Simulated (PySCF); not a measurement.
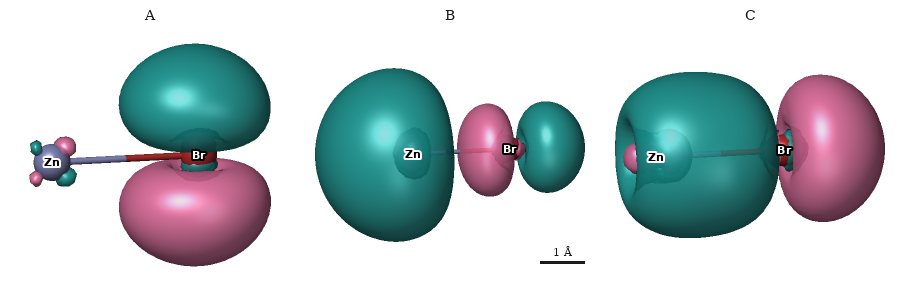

ZnBr (doublet). Three frontier β-spin orbitals, each drawn at the value that holds 80 % of its norm (teal and pink are the two phases), in no order; of a degenerate pair one member is drawn.

Method: PBE0/def2-TZVPP, non-relativistic Hamiltonian with scalar-relativistic core potentials where named, at a bond length of 2.316 Å (PySCF).

Question: Name the orbitals and rank them from lowest to highest energy.

Answer: Orbital C: σ, occupied in this spin, −9.58 eV; shared between the atoms (Zn 35 %, Br 65 %).
Orbital A: π, occupied in this spin, −8.07 eV; mainly on Br (95 %).
Orbital B: σ, empty in this spin, −3.59 eV; mainly on Zn (85 %).
